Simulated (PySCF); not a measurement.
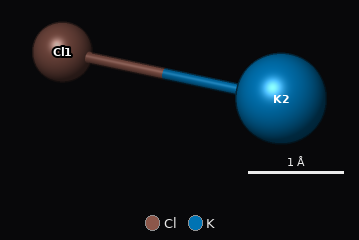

Figure 1. The structure (ball-and-stick view, seen at a tilt; atoms are numbered from 1 in the order of the input). Sticks mark near contacts. Bond lengths as drawn: Cl–K 2.68 Å.

Single-point calculation, with input and output: KCl

System: KCl, multiplicity 3.
Method: revPBE/def2-TZVPPD, UKS (PySCF 2.14.0).

The geometry is that of the parent species in another charge or spin state. The geometry comes from this level: PBE0-D4/def2-TZVP.

Input file (job.py)
```python
from pyscf import gto, dft

molecule = gto.M(
    atom=[
    ('Cl', (1.142550, -0.405560, 0.575750)),
    ('K', (-1.142550, 0.405560, -0.575750)),
],
    max_memory=1860,
    spin=2,
    basis='def2-tzvppd',
    verbose=3,
)

mf = dft.UKS(molecule)
mf.xc = 'revpbe'
mf.conv_tol = 1e-10
mf.grids.level = 5
mf.kernel()
if not mf.converged:
    mf = mf.newton().run(mf.mo_coeff, mf.mo_occ)

energy = mf.e_tot
print(f'total energy: {energy:.8f} hartree')
```

Hardware: 1 thread of Arm Neoverse N1, 60 GiB of memory available, shared host.

Launched with:
```bash
OMP_NUM_THREADS=1 python job.py
```

Log
```
WARN: HOMO -0.0766807300551591 >= LUMO -0.348593540057397

WARN: HOMO -0.0820158591844375 >= LUMO -0.335564252772619

WARN: HOMO -0.0851937656799393 >= LUMO -0.32509164668483

WARN: HOMO -0.084020098110809 >= LUMO -0.323496868467508

WARN: HOMO -0.083954179209222 >= LUMO -0.322835376933734

WARN: HOMO -0.0839932158809624 >= LUMO -0.322656064252235

WARN: HOMO -0.0840059690084765 >= LUMO -0.322693491368964

WARN: HOMO -0.08400864838827 >= LUMO -0.322664008907616

WARN: HOMO -0.0840100986889531 >= LUMO -0.32266100247649

WARN: HOMO -0.0840097522567476 >= LUMO -0.322658979015426

WARN: HOMO -0.084009889324097 >= LUMO -0.322659480007225

converged SCF energy = -1059.85603808233  <S^2> = 2.0032859  2S+1 = 3.0021898
total energy: -1059.85603808 hartree
```

Key numbers

```tsv
quantity	value
outcome	converged
total energy	−1059.856038 hartree
basis functions	87
⟨S²⟩	2.003
dipole moment	2.10 D
wall time	16 s
peak memory	0.41 GiB
```
